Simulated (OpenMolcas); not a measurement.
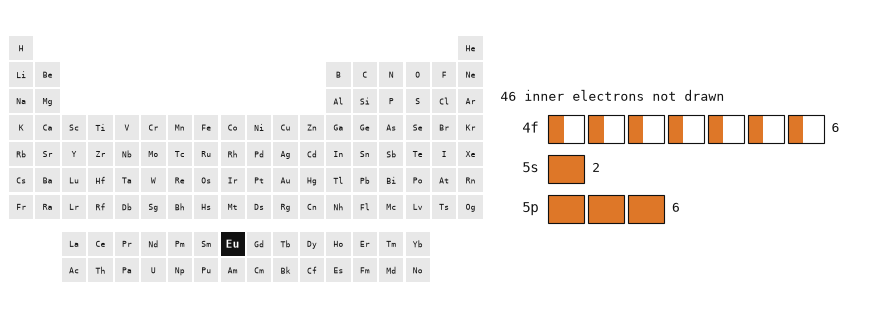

Left, the place of europium in the periodic table; right, the outer shells of the leading configuration of the lowest level: a box for each of the 2l + 1 orbitals, shaded by the share of the shell that is filled, with the electron count at the right.

**Multiconfigurational calculation: Eu³⁺ complex (part 1 of 2)**

System: Eu³⁺ with 7 ligands (F; pentagonal bipyramid, 2.32 Å), neutralised by 7 outer point charges of +0.57 e, whose field is part of the energies.
Method: state-averaged CASSCF, active space 6 electrons in the shell 4f, basis ANO-RCC-VDZP on the metal and ANO-RCC-VDZP on the ligands, DKH2 scalar Hamiltonian, spin-orbit coupling by RASSI with atomic mean-field integrals (OpenMolcas).

**The input**
```
&GATEWAY
Coord
8

Eu 0.0 0.0 0.0
F 2.320000 0.000000 0.000000
F 0.716919 2.206451 0.000000
F -1.876919 1.363662 0.000000
F -1.876919 -1.363662 0.000000
F 0.716919 -2.206451 0.000000
F 0.000000 0.000000 2.343200
F 0.000000 0.000000 -2.343200
Basis=Eu.ANO-RCC-VDZP,F.ANO-RCC-VDZP
Group=NoSym
NoMove
AngMom=0.0 0.0 0.0
AMFI
RICD
XField
7 Angstrom 0
4.720000 0.000000 0.000000 0.571429
1.458559 4.488987 0.000000 0.571429
-3.818560 2.774347 0.000000 0.571429
-3.818560 -2.774347 0.000000 0.571429
1.458559 -4.488987 0.000000 0.571429
0.000000 0.000000 4.743200 0.571429
0.000000 0.000000 -4.743200 0.571429
&SEWARD
&RASSCF
FileOrb=start.orb
Symmetry=1
Spin=7
nActEl=6 0 0
Inactive=62
Ras2=7
CIRoot=7 7 1
SDav=7
CIMx=300
Iter=150 100
PrWF=0.3
OrbListing=Nothing
MaxOrb=0
LevShft=1.0
>>> COPY $Project.JobIph JOB001
&RASSCF
FileOrb=start.orb
Symmetry=1
Spin=5
nActEl=6 0 0
Inactive=62
Ras2=7
CIRoot=140 140 1
SDav=140
CIMx=300
Iter=150 100
PrWF=0.3
OrbListing=Nothing
MaxOrb=0
CIOnly
LevShft=1.0
>>> COPY $Project.JobIph JOB002
&RASSCF
FileOrb=start.orb
Symmetry=1
Spin=3
nActEl=6 0 0
Inactive=62
Ras2=7
CIRoot=162 162 1
SDav=588
CIMx=300
Iter=150 100
PrWF=0.3
OrbListing=Nothing
MaxOrb=0
CIOnly
LevShft=1.0
>>> COPY $Project.JobIph JOB003
&RASSI
NrOfJobIphs=3 7 77 3
1 2 3 4 5 6 7
1 2 3 4 5 6 7 8 9 10 11 12 13 14 15 16 17 18 19 20 21 22 23 24 25 26 27
28 29 30 31 32 33 34 35 36 37 38 39 40 41 42 43 44 45 46 47 48 49 50 51
52 53 54 55 56 57 58 59 60 61 62 63 64 65 66 67 68 69 70 71 72 73 74 75
76 77
1 2 3
IphNames
JOB001
JOB002
JOB003
EJob
SpinOrbit
DIPRint=1.0
SOCoupling=1000.0
Subsets=2
Property=9
'ANGMOM' 1 'ANGMOM' 2 'ANGMOM' 3 'MLTPL  1' 1 'MLTPL  1' 2 'MLTPL  1' 3
'AMFI' 1 'AMFI' 2 'AMFI' 3
SOProperty=3
'ANGMOM' 1 'ANGMOM' 2 'ANGMOM' 3
```

The file start.orb holds starting orbitals from an earlier step. A driver script formed the levels outside the program, from RASSI's spin-orbit matrix and the active-space energies, averaged over the components of each term or state.

Command:
```bash
OMP_NUM_THREADS=1 MOLCAS_MEM=2457 MOLCAS_PROJECT=a pymolcas a.inp > a.log  # once for each step of the input, in one work folder
```

**Log (extracts)**
```
--- SEWARD ---
Basis set label: EU.ANO-RCC...7S6P4D2F1G.

      Electronic valence basis set:
      ------------------
      Associated Effective Charge  63.000000 au
      Associated Actual Charge     63.000000 au
      Nuclear Model: Point charge

      Shell  nPrim  nBasis  Cartesian Spherical Contaminant
         s      25       7        X
         p      22       6        X
         d      15       4                 X
         f      11       2                 X
         g       4       1                 X
                  Relativistic Douglas-Kroll-Hess integrals:
                    - DKH order of Hamiltonian: 2
                    - DKH order of Properties : 0
                  Atomic mean-field integrals
--- RASSCF ---
Wave function specifications:
      -----------------------------

      Number of closed shell electrons         124
      Number of electrons in active shells       6
      Max number of holes in RAS1 space          0
      Max nr of electrons in RAS3 space          0
      Number of inactive orbitals               62
      Number of active orbitals                  7
      Number of secondary orbitals              97
      Spin quantum number                      3.0
      State symmetry                             1
Orbital specifications:
      -----------------------

      Symmetry species                           1
                                                 a
      Frozen orbitals                            0
      Inactive orbitals                         62
      Active orbitals                            7
      RAS1 orbitals                              0
      RAS2 orbitals                              7
      RAS3 orbitals                              0
      Secondary orbitals                        97
      Deleted orbitals                           0
      Number of basis functions                166
      Number of CSFs                             7
      Number of root(s) required                 7
      Iter CI   SX   CI       RASSCF       Energy    max ROT     max BLB   max BLB  Level Ln srch  Step   QN
          iter iter root      energy       change     param      element    value   shift minimum  type update
 Nr of preliminary CI iterations:   1
      Total energies have been shifted. Add               -11000.00 au
        1   1    9    0  -532.40731690    0.00E+00  -5.54E-02   36 115 1 -3.50E-01*  1.05   0.00    SX    NO
        2   1   11    0  -533.35588533   -9.49E-01* -2.33E-02   30 105 1 -1.02E-01*  0.76   0.00    SX    NO
        3   1   10    0  -533.45170702   -9.58E-02* -9.81E-03   54 149 1  4.93E-02*  0.76   0.00    SX    NO
        4   1    9    0  -533.46448502   -1.28E-02*  5.22E-03   57  72 1  1.84E-02*  0.79   0.00    SX    NO
        5   1    9    0  -533.46775977   -3.27E-03*  5.30E-03   30  74 1  9.96E-03*  0.79   2.07    LS   YES
        6   1    9    0  -533.46895382   -1.19E-03*  2.51E-03   20  96 1  9.84E-03*  0.79   1.05    QN   YES
        7   1    8    0  -533.46929528   -3.41E-04*  7.66E-04   26  93 1 -3.92E-03*  0.80   0.96    QN   YES
        8   1    8    0  -533.46936842   -7.31E-05*  4.61E-04   54 149 1 -1.22E-03*  0.80   1.60    LS   YES
        9   1    8    0  -533.46938053   -1.21E-05* -2.41E-04   26 102 1 -1.04E-03*  0.79   1.01    QN   YES
       10   1    7    0  -533.46938808   -7.54E-06* -2.15E-04   59 158 1  3.39E-04*  0.79   1.46    QN   YES
       11   1    7    0  -533.46939047   -2.39E-06*  5.80E-05   54 149 1  1.79E-04*  0.79   1.26    QN   YES
       12   1    6    0  -533.46939072   -2.46E-07*  1.70E-05   27 103 1  7.01E-05   0.79   1.26    QN   YES
       13   1    5    0  -533.46939074   -2.27E-08*  5.41E-06   26 102 1  1.85E-05   0.79   1.23    QN   YES
       14   1    4    0  -533.46939074   -3.40E-09  -2.45E-06   59 158 1 -4.71E-06   0.79   1.08    QN   YES
      Convergence after 14 iterations
       15   1    4    0  -533.46939074   -9.40E-10  -2.45E-06   57  72 1  1.77E-06   0.79   1.08    QN   YES
      Natural orbitals and occupation numbers for root  1
      sym 1:   0.000000   1.000000   1.000000   1.000000   1.000000   1.000000   1.000000
      Natural orbitals and occupation numbers for root  2
      sym 1:   1.000000   1.000000  -0.000000   1.000000   1.000000   1.000000   1.000000
      Natural orbitals and occupation numbers for root  3
      sym 1:   1.000000   1.000000   1.000000  -0.000000   1.000000   1.000000   1.000000
::    RASSCF root number  1 Total energy: -11533.47091493
::    RASSCF root number  2 Total energy: -11533.47091493
::    RASSCF root number  3 Total energy: -11533.46964964
::    RASSCF root number  4 Total energy: -11533.46882564
::    RASSCF root number  5 Total energy: -11533.46882564
::    RASSCF root number  6 Total energy: -11533.46830221
::    RASSCF root number  7 Total energy: -11533.46830221
--- RASSCF ---
Wave function specifications:
      -----------------------------

      Number of closed shell electrons         124
      Number of electrons in active shells       6
      Max number of holes in RAS1 space          0
      Max nr of electrons in RAS3 space          0
      Number of inactive orbitals               62
      Number of active orbitals                  7
      Number of secondary orbitals              97
      Spin quantum number                      2.0
      State symmetry                             1
Orbital specifications:
      -----------------------

      Symmetry species                           1
                                                 a
      Frozen orbitals                            0
      Inactive orbitals                         62
      Active orbitals                            7
      RAS1 orbitals                              0
      RAS2 orbitals                              7
      RAS3 orbitals                              0
      Secondary orbitals                        97
      Deleted orbitals                           0
      Number of basis functions                166
      Number of CSFs                           140
      Number of root(s) required               140
      Iter CI   SX   CI       RASSCF       Energy    max ROT     max BLB   max BLB  Level Ln srch  Step   QN
          iter iter root      energy       change     param      element    value   shift minimum  type update
 Nr of preliminary CI iterations:   1
        1   1    0    0-11533.24685535    0.00E+00   0.00E+00   68  80 1 -1.80E-02*  0.00   0.00    SX    NO
      Natural orbitals and occupation numbers for root  1
      sym 1:   0.906332   0.889132   0.785892   0.758831   0.923500   0.914637   0.821675
      Natural orbitals and occupation numbers for root  2
      sym 1:   0.923500   0.889132   0.821675   0.758831   0.785892   0.914637   0.906332
      Natural orbitals and occupation numbers for root  3
      sym 1:   0.767099   0.834586   0.766855   0.918343   0.905478   0.902154   0.905485
::    RASSCF root number  1 Total energy: -11533.35932879
::    RASSCF root number  2 Total energy: -11533.35932879
::    RASSCF root number  3 Total energy: -11533.35931472
::    RASSCF root number  4 Total energy: -11533.35931472
::    RASSCF root number  5 Total energy: -11533.35865480
::    RASSCF root number  6 Total energy: -11533.34440417
::    RASSCF root number  7 Total energy: -11533.34439435
::    RASSCF root number  8 Total energy: -11533.34428766
::    RASSCF root number  9 Total energy: -11533.34428766
::    RASSCF root number 10 Total energy: -11533.34407305
::    RASSCF root number 11 Total energy: -11533.34407305
::    RASSCF root number 12 Total energy: -11533.34352821
::    RASSCF root number 13 Total energy: -11533.34352821
::    RASSCF root number 14 Total energy: -11533.34349541
::    RASSCF root number 15 Total energy: -11533.34349541
::    RASSCF root number 16 Total energy: -11533.34297828
::    RASSCF root number 17 Total energy: -11533.34297828
::    RASSCF root number 18 Total energy: -11533.34258207
::    RASSCF root number 19 Total energy: -11533.34258207
::    RASSCF root number 20 Total energy: -11533.34243805
::    RASSCF root number 21 Total energy: -11533.34176904
::    RASSCF root number 22 Total energy: -11533.34176904
::    RASSCF root number 23 Total energy: -11533.33841214
::    RASSCF root number 24 Total energy: -11533.33841214
::    RASSCF root number 25 Total energy: -11533.33760194
::    RASSCF root number 26 Total energy: -11533.33745468
::    RASSCF root number 27 Total energy: -11533.33745468
::    RASSCF root number 28 Total energy: -11533.33710719
::    RASSCF root number 29 Total energy: -11533.33710719
::    RASSCF root number 30 Total energy: -11533.33708499
--- RASSCF ---
Wave function specifications:
      -----------------------------

      Number of closed shell electrons         124
      Number of electrons in active shells       6
      Max number of holes in RAS1 space          0
      Max nr of electrons in RAS3 space          0
      Number of inactive orbitals               62
      Number of active orbitals                  7
      Number of secondary orbitals              97
      Spin quantum number                      1.0
      State symmetry                             1
Orbital specifications:
      -----------------------

      Symmetry species                           1
                                                 a
      Frozen orbitals                            0
      Inactive orbitals                         62
      Active orbitals                            7
      RAS1 orbitals                              0
      RAS2 orbitals                              7
      RAS3 orbitals                              0
      Secondary orbitals                        97
      Deleted orbitals                           0
      Number of basis functions                166
      Number of CSFs                           588
      Number of root(s) required               162
      Iter CI   SX   CI       RASSCF       Energy    max ROT     max BLB   max BLB  Level Ln srch  Step   QN
          iter iter root      energy       change     param      element    value   shift minimum  type update
 Nr of preliminary CI iterations:   1
        1   1    0    0-11533.23934225    0.00E+00   0.00E+00   68  80 1 -1.97E-02*  0.00   0.00    SX    NO
      Natural orbitals and occupation numbers for root  1
      sym 1:   0.847802   0.865615   0.864972   0.843225   0.864972   0.865615   0.847802
      Natural orbitals and occupation numbers for root  2
      sym 1:   0.844479   0.865857   0.844475   0.835551   0.869813   0.867496   0.872330
      Natural orbitals and occupation numbers for root  3
      sym 1:   0.844475   0.865857   0.869813   0.835551   0.872330   0.867496   0.844479
::    RASSCF root number  1 Total energy: -11533.26611664
::    RASSCF root number  2 Total energy: -11533.26608393
::    RASSCF root number  3 Total energy: -11533.26608393
::    RASSCF root number  4 Total energy: -11533.26149997
::    RASSCF root number  5 Total energy: -11533.26145508
::    RASSCF root number  6 Total energy: -11533.26145508
::    RASSCF root number  7 Total energy: -11533.26132586
::    RASSCF root number  8 Total energy: -11533.26132586
::    RASSCF root number  9 Total energy: -11533.26112898
::    RASSCF root number 10 Total energy: -11533.26112898
::    RASSCF root number 11 Total energy: -11533.26089385
::    RASSCF root number 12 Total energy: -11533.26089385
::    RASSCF root number 13 Total energy: -11533.26066625
::    RASSCF root number 14 Total energy: -11533.26066374
::    RASSCF root number 15 Total energy: -11533.26049455
::    RASSCF root number 16 Total energy: -11533.26049455
::    RASSCF root number 17 Total energy: -11533.26040431
::    RASSCF root number 18 Total energy: -11533.26040431
::    RASSCF root number 19 Total energy: -11533.26034777
::    RASSCF root number 20 Total energy: -11533.26034777
::    RASSCF root number 21 Total energy: -11533.26026581
::    RASSCF root number 22 Total energy: -11533.26026581
::    RASSCF root number 23 Total energy: -11533.26021369
::    RASSCF root number 24 Total energy: -11533.26021369
::    RASSCF root number 25 Total energy: -11533.26020178
::    RASSCF root number 26 Total energy: -11533.26020178
::    RASSCF root number 27 Total energy: -11533.25685988
::    RASSCF root number 28 Total energy: -11533.25685988
::    RASSCF root number 29 Total energy: -11533.25677847
::    RASSCF root number 30 Total energy: -11533.25677264
```

(Continued in part 2.) Outcome of the run: converged.

The OpenMolcas run behind this (8 atoms in its input) needed 4.1 min on one thread of Intel Xeon Platinum 8259CL (Skylake/Cascade Lake). The host was shared, so the time is rough.
